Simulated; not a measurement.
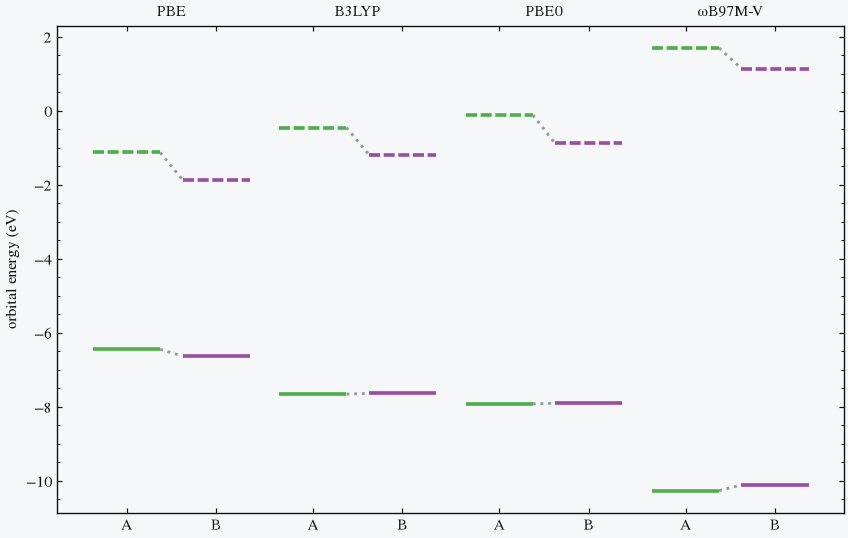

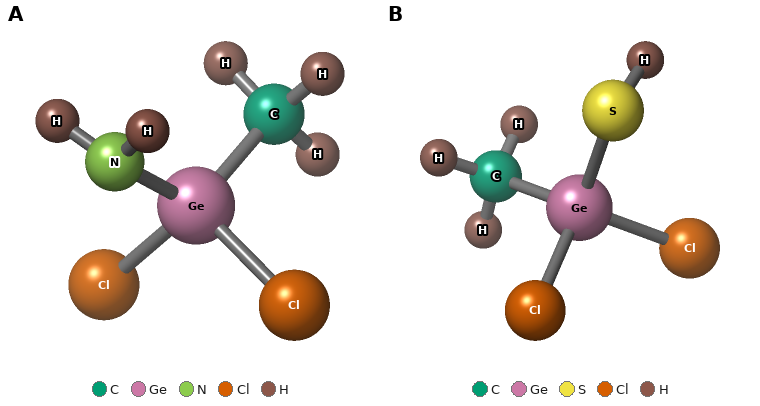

One change: A, CH₅Cl₂GeN (SMILES [CH3][Ge]([NH2])([Cl])[Cl]), becomes B, CH₄Cl₂GeS (SMILES [CH3][Ge]([SH])([Cl])[Cl]). NH₂ on Ge is replaced by SH. HOMO (solid) and LUMO (dashed) computed in def2-TZVPP at PBE0-D4/def2-TZVP geometries, both minima by their frequencies, gas phase. Empty levels above zero depend strongly on the basis.

### What does the change do to HOMO and LUMO?

PBE: the HOMO falls by 0.18 eV, the LUMO falls by 0.74 eV, and the separation goes from 5.32 to 4.77 eV. B3LYP: the HOMO rises by 0.02 eV, the LUMO falls by 0.73 eV, and the separation goes from 7.20 to 6.45 eV. PBE0: the HOMO hardly moves, the LUMO falls by 0.77 eV, and the separation goes from 7.80 to 7.02 eV. ωB97M-V: the HOMO rises by 0.16 eV, the LUMO falls by 0.56 eV, and the separation goes from 11.96 to 11.25 eV.

### Do the functionals agree on the effect?

Not on every direction; the HOMO shift lies between −0.18 and 0.16 eV and the LUMO shift between −0.77 and −0.56 eV, while the separations themselves differ by up to 6.6 eV between functionals.
